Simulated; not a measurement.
CH5N···H (doublet)

```xyz
8

H    -0.7260   -0.8523   -0.1425
C    -0.1698    0.2165   -0.4504
N     0.8138    0.6431    0.4728
H    -1.2007   -1.7775    0.1328
H     0.2531    0.0127   -1.4347
H    -0.9956    0.9249   -0.5256
H     1.5857   -0.0028    0.5568
H     0.4394    0.8355    1.3908
```

A transition-state structure; geometry: PBE0-D4/def2-TZVP.

The calculation used UKS PBE0-D4/def2-TZVPP.

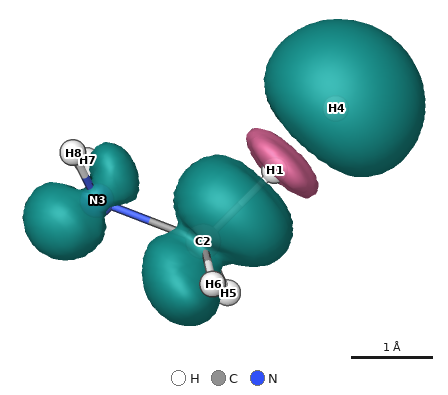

Figure 1. Isosurfaces of the spin density (α minus β) at +0.03 (teal) and −0.03 e/Å³ (pink), seen across its widest extent.

> Describe the spin distribution.

The unpaired spin (1 electron) lies mostly on H4 (about 0.5), C2 (about 0.3) and N3 (about 0.1), in electrons by Hirshfeld's partition.

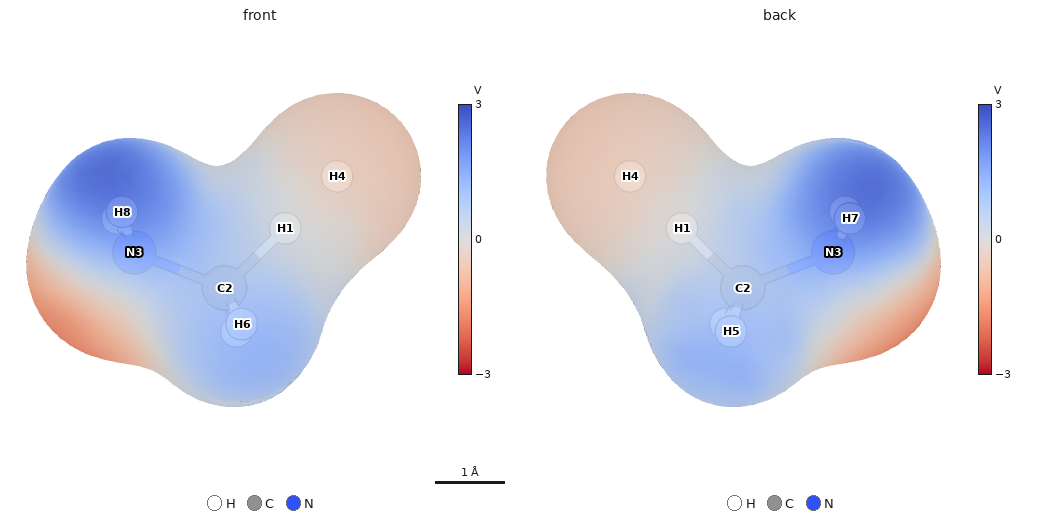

Figure 2. The electrostatic potential painted on the density surface at 0.004 e/bohr³, seen from the front and from behind; red is negative and blue positive.

> Where is the surface potential most negative and most positive?

The most negative region (about −1.6 V) lies over N3, the most positive (about +2.5 V) over H7 and H8. N3 is a likely acceptor of a hydrogen bond.

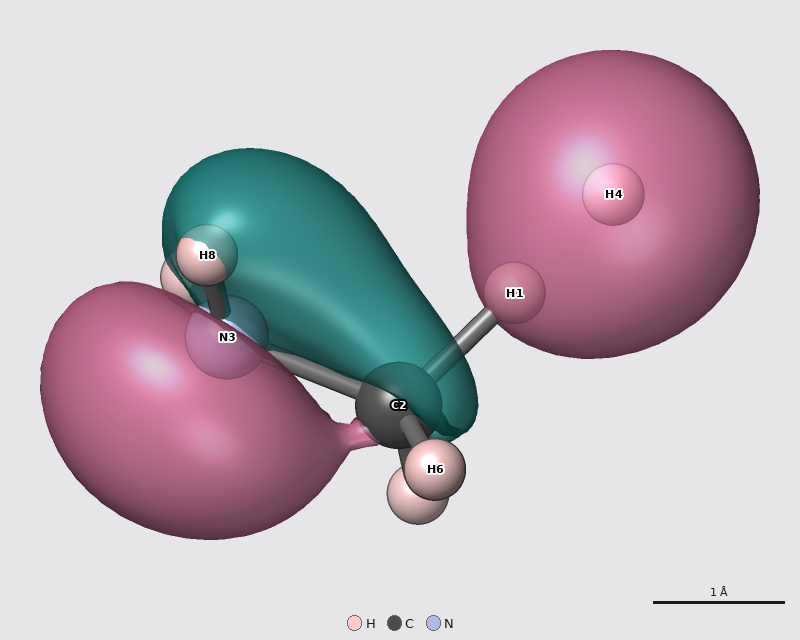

Figure 3. The HOMO−1 (α) at ±0.1 Å⁻³ᐟ² (teal and pink are the two phases), seen across its widest extent.

> What is the character of this orbital?

Its weight (Hirshfeld) is mainly on N3 (about 50 %), H4 (about 25 %), C2 (about 10 %) and H1 (about 10 %). Its energy is −8.57 eV.

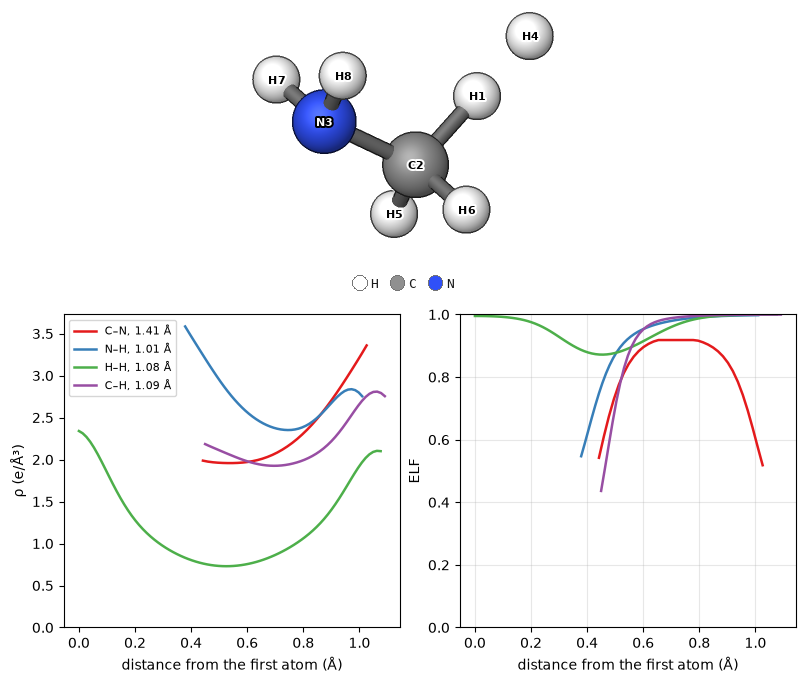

Figure 4. Total electron density and ELF along straight lines between neighbouring atoms. The curves leave out the atomic cores. The structure is drawn too.

> Compare the contacts.

C–N (1.41 Å): ρ at the midpoint is about 2.1 e/Å³; the ELF peaks at about 0.90 between the atoms, as expected for localised, covalent bonding.
N–H (1.01 Å): ρ is about 2.9 e/Å³ halfway; the ELF climbs to about 1 towards the hydrogen, as it does in any bond to H: a covalent bond by its length.
H1···H4 (1.08 Å): the density falls to about 0.73 e/Å³ on the way; the ELF is about 0.90 at the midpoint.
C–H (1.09 Å): ρ at the midpoint is about 2 e/Å³; the ELF climbs to about 1 towards the hydrogen: an ordinary covalent bond to hydrogen.

The PBE0-D4/def2-TZVPP run behind this (8 atoms in its input) took 1.5 s of wall time on 2 threads of Arm Neoverse V2. The command was `dft run in.yaml --threads 2 --pin off --events-out ev --progress --plain --max-ram 4352MiB`. The host was shared with other jobs. The program was a development build.
